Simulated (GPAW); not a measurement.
# Electron transmission: disilanedithiol between two Pt chains

The transmission of disilanedithiol between two Pt chains, at zero bias (PBE in GPAW, DZP basis). The grey steps count the channels that the perfect lead has open at each energy, the most that could pass. Where they leave the plot they lie above its upper end. The atoms stand where they were built, without relaxation. Spin–orbit coupling is left out. Both spins are treated alike.

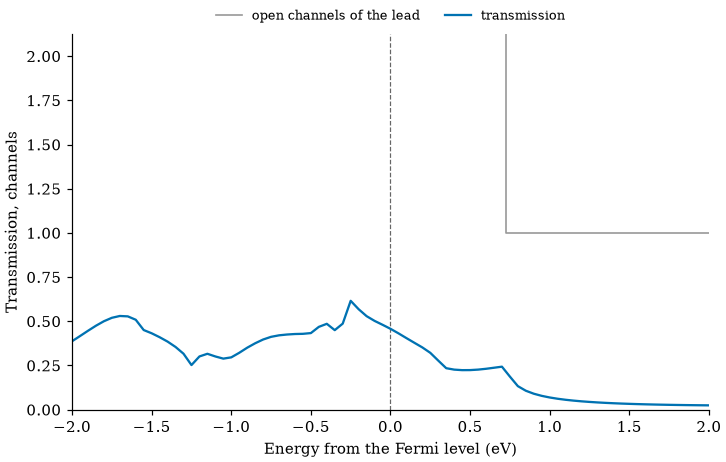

At the Fermi level the lead offers four channels for each spin, of which 0.457 gets through. That makes a conductance of 0.457 G₀ (G₀ = 2e²/h). The leads are straight, evenly spaced chains, which a free chain of such atoms needn't be. Semilocal functionals put molecular levels too close to the Fermi level, which as a rule makes such conductances too large.

Values given without a source come from calculations.

The run (GPAW, transmission, PBE, LCAO, SiH2Pt7S, 22 atoms, k-mesh 1×1×2, basis dzp, transverse mesh 1×1) took 4.7 min on 1 thread of Intel Xeon Platinum 8375C at 2.90GHz (Ice Lake), shared host.
